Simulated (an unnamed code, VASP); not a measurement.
# In3GaN4 (random wurtzite alloy of GaN and InN) in two plane-wave programs, part 2 of 2

Wanted: the spread between two codes on one cell, functional and k mesh.  The structure shown is frame 18 of the unnamed code's trajectory.

VASP 6.6.1 and the unnamed code.

So far: Set-up; the unnamed code: dynamics, LDA.

## (3) VASP: single point, LDA

Level of this step: LDA; plane waves and PAW (Ga_d, N, In_d) (VASP).

The same cell, functional (in two slightly different forms), mesh and smearing now go to VASP, with its own data sets and cutoff.

Lines of VASP's logs that name or quote its potential files are left out.

Input file INCAR:

```
SYSTEM = In3GaN4
PREC = Accurate
ENCUT = 520
EDIFF = 1E-06
NELM = 120
ISMEAR = 0
SIGMA = 0.025
LREAL = Auto
ALGO = Normal
GGA = PW92
NBANDS = 376
LORBIT = 11
LWAVE = .FALSE.
LCHARG = .FALSE.
ISIF = 2
LASPH = .TRUE.
GGA_COMPAT = .FALSE.
NCORE = 2
```

Input file POSCAR:

```
In3GaN4
1.0
   10.3680000000      0.0000000000      0.0000000000
   -5.1840000000      8.9789500000      0.0000000000
    0.0000000000      0.0000000000     11.1470000000
Ga N In
9 36 27
Direct
    0.0103116425      0.0028956615      0.0007804791
    0.9996074588      0.3366763374      0.0049250920
    0.1108134824      0.5550760390      0.2456804521
    0.1138760078      0.5576709972      0.7455189737
    0.1209734800      0.8860056020      0.7450973356
    0.3292809009      0.9994375734      0.9910648605
    0.3388520886      0.0108253192      0.5031936844
    0.4507803788      0.2322320539      0.7593612631
    0.7861235616      0.2321429566      0.2493226877
    0.1005267845      0.2195913776      0.0555306360
    0.0087455874      0.0038144772      0.3043240334
    0.1102471484      0.2095567967      0.5559612452
    0.0095409763      0.9858836501      0.8294518705
    0.1054973518      0.5434599814      0.0758589755
    0.9856614656      0.3467666041      0.3035435543
    0.1150223069      0.5587290273      0.5801830089
    0.0280866170      0.3544178328      0.8197452229
    0.1285269467      0.9117992638      0.0495290213
    0.0019259812      0.6474476414      0.2940611824
    0.1086984861      0.8855489784      0.5574863192
    0.0247207309      0.6768720173      0.8009868126
    0.4308767695      0.1993885699      0.0614335696
    0.3289810340      0.0041040433      0.3254507939
    0.4422376543      0.2067168210      0.5773840495
    0.3286436568      0.0041430234      0.8154481026
    0.4451638924      0.5427583403      0.0700367812
    0.3420258470      0.3330678977      0.3076163990
    0.4498638234      0.5502870603      0.5646810801
    0.3510476356      0.3359301477      0.8017493496
    0.4442997891      0.8962963375      0.0520857630
    0.3206739518      0.6720384900      0.3074280075
    0.4348085494      0.8999604631      0.5667802996
    0.3236787395      0.6609570161      0.8083071678
    0.7930114711      0.2337467076      0.0625818606
    0.6777779169      0.0164161734      0.3079214138
    0.7828260844      0.2261845761      0.5493944559
    0.6879667900      0.0018209256      0.8025118866
    0.7768487726      0.5560895205      0.0626536288
    0.6865726369      0.3229330824      0.3005651745
    0.7702721359      0.5375350124      0.5537274603
    0.6479088740      0.3157830259      0.8053826142
    0.8106581225      0.9041480351      0.0507042254
    0.6621469720      0.6589968760      0.3107741993
    0.7633221522      0.8744452302      0.5652821387
    0.6673635606      0.6702788188      0.8166861039
    0.1134254049      0.2341810568      0.2531533148
    0.9843907110      0.9888238603      0.4926168476
    0.1249773214      0.2123967725      0.7479949762
    0.0079287355      0.3431915759      0.4983493317
    0.0028391900      0.6702231330      0.0067820938
    0.1118652777      0.8791896603      0.2485691217
    0.9882863383      0.6573597136      0.4978738674
    0.4581660892      0.2277326413      0.2569301157
    0.3368747123      0.3302501963      0.9952005024
    0.4339189035      0.5599095663      0.2555934332
    0.3352946830      0.3179659092      0.4974701713
    0.4552920101      0.5579605633      0.7517089800
    0.3337637319      0.6548538526      0.0032205975
    0.4450243970      0.8976105224      0.2444155378
    0.3272638958      0.6563796435      0.5096079663
    0.4545222976      0.8939018482      0.7617027003
    0.6680761027      0.0023944893      0.9942047188
    0.6691637237      0.9992649475      0.5047456715
    0.7867509576      0.2123522238      0.7515923567
    0.6567176461      0.3324553539      0.9957656769
    0.7667446804      0.5506768609      0.2491432672
    0.6559513506      0.3227437507      0.4917825424
    0.7738393566      0.5576709972      0.7515295595
    0.6637660678      0.6746000368      0.0019377411
    0.7821375230      0.8947148609      0.2512873419
    0.6642418791      0.6642090668      0.4932089351
    0.7780632976      0.8748573051      0.7480398313
```

Input file KPOINTS:

```
Automatic mesh
0
Gamma
1 1 1
0 0 0
```

PAW data sets: Ga_d, N and In_d (LDA family, release 64).

On the command line:

```sh
> mpirun -np 8 vasp_gam
```

Numbers of over 12 decimals in the logs are rounded to 6 here.

The log of the run:

```text
[banner, memory and clock lines left out]
running    8 mpi-ranks, on    1 nodes
[...]
|                                                                             |
|               ----> ADVICE to this user running VASP <----                  |
|                                                                             |
|     You enforced a specific xc type in the INCAR file but a different       |
|     [... a line on the potential file left out ...]
|     I HOPE YOU KNOW WHAT YOU ARE DOING!                                     |
|                                                                             |

 LDA part: xc-table for (Slater(with rela. corr.)+PW92), standard interpolation
 POSCAR, INCAR and KPOINTS ok, starting setup
[...]
entering main loop
       N       E                     dE             d eps       ncg     rms          rms(c)
DAV:   1     0.148651189575E+05    0.14865E+05   -0.26545E+05   768   0.302E+03
DAV:   2     0.396404015490E+04   -0.10901E+05   -0.10512E+05   752   0.925E+02
DAV:   3     0.316081355250E+03   -0.36480E+04   -0.34995E+04   824   0.388E+02
DAV:   4    -0.445240128380E+03   -0.76132E+03   -0.72151E+03  1008   0.172E+02
[...]
DAV:  20    -0.446919902788E+03   -0.67581E-05   -0.82175E-05   896   0.396E-02    0.137E-02
DAV:  21    -0.446919902768E+03    0.19805E-07   -0.10358E-05   704   0.248E-02    0.933E-03
DAV:  22    -0.446919902437E+03    0.33063E-06   -0.32397E-06   552   0.128E-02
   1 F= -.44691990E+03 E0= -.44690807E+03  d E =-.236634E-01
```

OUTCAR, selected parts (step 3):

```text
 POSITION                                       TOTAL-FORCE (eV/Angst)
 -----------------------------------------------------------------------------------
      0.09190      0.02600      0.00870         0.458001      0.872151     -0.040443
      8.61860      3.02300      0.05490         0.603164     -0.151142     -0.415829
     -1.72860      4.98400      2.73860        -0.009951     -0.478113      0.286796
     -1.71030      5.00730      8.31030         0.284029     -0.054131      2.002104
     -3.33880      7.95540      8.30560        -0.228734      0.304634      0.371557
     -1.76710      8.97390     11.04740         0.158547      0.183747      0.102370
      3.45710      0.09720      5.60910        -0.235412     -1.658587      0.360838
      3.46980      2.08520      8.46460        -0.071987     -2.256077     -1.192789
      6.94710      2.08440      2.77920         1.282903     -1.469996     -1.453048
     -0.09610      1.97170      0.61900         0.090142      0.154285     -0.283331
      0.07090      0.03425      3.39230        -0.407043     -0.288766      0.243908
      0.05670      1.88160      6.19730        -0.664534      0.742470      0.028899
     -5.01190      8.85220      9.24590         0.233857      0.025500     -2.008304
     -1.72350      4.87970      0.84560         0.400038     -0.021667     -1.095226
[...]
-----------------------------------------------------------------------------------
    total drift:                               -0.074466     -0.062548     -0.022117

  FREE ENERGIE OF THE ION-ELECTRON SYSTEM (eV)
  ---------------------------------------------------
  free  energy   TOTEN  =      -446.9199024371 eV

  energy  without entropy=     -446.8962390510  energy(sigma->0) =     -446.90807074
```

The run ends at a pressure of -2.71 GPa, with forces up to 3.5 eV/Å.

## (4) Differences

Known differences besides the PAW data sets themselves: the cutoff is 420 eV in the unnamed code and 520 eV in VASP (PREC = Accurate, projectors in real space); the unnamed code makes its cores anew for this functional, VASP keeps those of its LDA data sets. Total energies have different zeros and are not compared.

Forces on 10 of the 72 atoms, picked by the larger force of the two programs (eV/Å; atoms numbered as in POSCAR):

```csv
atom,"unnamed code x, y, z","VASP x, y, z"
Ga4,"0.288, -0.047, 1.974","0.284, -0.054, 2.002"
Ga8,"-0.064, -2.210, -1.182","-0.072, -2.256, -1.193"
Ga9,"1.265, -1.437, -1.422","1.283, -1.470, -1.453"
N15,"1.983, 0.247, 0.423","2.023, 0.252, 0.440"
N37,"-1.196, -1.404, 1.034","-1.203, -1.403, 1.031"
N39,"-2.379, 0.882, 0.694","-2.432, 0.910, 0.713"
N42,"-1.812, -0.829, 0.887","-1.854, -0.851, 0.899"
In64,"-0.108, 3.329, -1.011","-0.117, 3.319, -1.032"
In68,"1.821, -0.816, -0.356","1.836, -0.810, -0.348"
In72,"1.755, 2.123, 0.804","1.767, 2.113, 0.811"
```

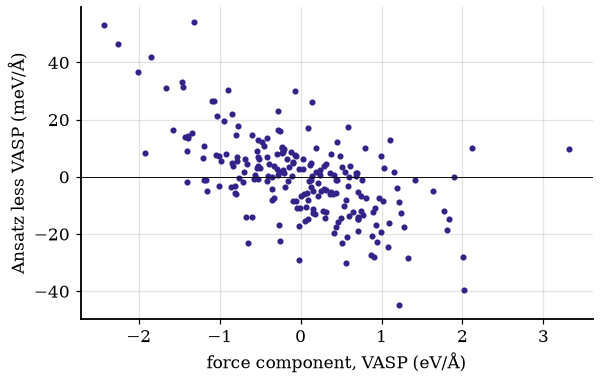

Difference of the force components against their size.

The forces differ by 15 meV/Å r.m.s., which is 1.7 % of the r.m.s. force of 0.87 eV/Å (both taken over all components).

## (5) Summary of results

```yaml
r_m_s_force_difference_single_point_lda: 1.7 % of the r.m.s. force
```

What this shows: The r.m.s. force difference is 1.7 % of the r.m.s. force (single point, LDA), within the 3 % picked in this series as the mark of a large difference. 2 further runs on this material are not shown. How closely two codes agree says nothing of how well the functional describes the real material.

[Lines on the potential files, build, host, timing and source positions are cut from VASP's logs without a mark.]

[Logs are printed without paths, hosts, clocks, repeated set-up lines and the standing remarks that a program may print on its own settings, such as how far it seeks lower states.]

[Hosts, paths, dates, database ids (printed as entryN), source tags and the programs' standing remarks are cut or masked in the printed files.]
